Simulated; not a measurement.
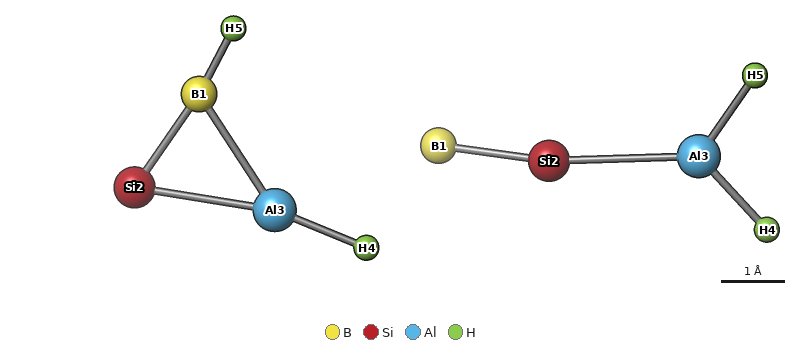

Two geometries of AlBSiH2, drawn at one scale. One is the start of a relaxation, the other its converged end. A ball-and-stick model, seen at a tilt.

Computed with RKS PBE0-D4/def2-TZVP. Set-up: force threshold 0.005 eV/Å; at most 200 steps.

### Which of the two is the end point?

The left one is the relaxed one. The atom that moves furthest after the best rigid fit is B1 (2.75 Å). Largest moves by element: B 2.75 Å, H 2.09 Å, Al 0.95 Å, Si 0.50 Å. Among the contacts that change: B1–H5 5.259 → 1.191 Å, B1–Al3 4.210 → 2.202 Å, Al3–H5 1.591 → 2.969 Å, Si2–Al3 2.404 → 2.273 Å. New bonds form, among them: B1–H5 (5.26 → 1.19 Å). Bonds break, among them: Al3–H5 (1.59 → 2.97 Å). Bond angles that change, for instance: B1–Si2–Al3 168.7° → 63.9°, Si2–Al3–H4 130.4° → 166.8°. After 25 accepted moves (26 points after the start) the energy has fallen by 4.691 eV. The largest force component goes from 2.2 to 0.00063 eV/Å. The line search rejected the trial step at point 17 of the run.

The PBE0-D4/def2-TZVP relaxation behind this (5 atoms in its input) took 54 s (wall time) on 2 threads of Arm Neoverse V1. Command: `dft run in.yaml --threads 2 --pin off --events-out ev --progress --plain --max-ram 4352MiB`. The host was shared with other jobs. The program was a development build.
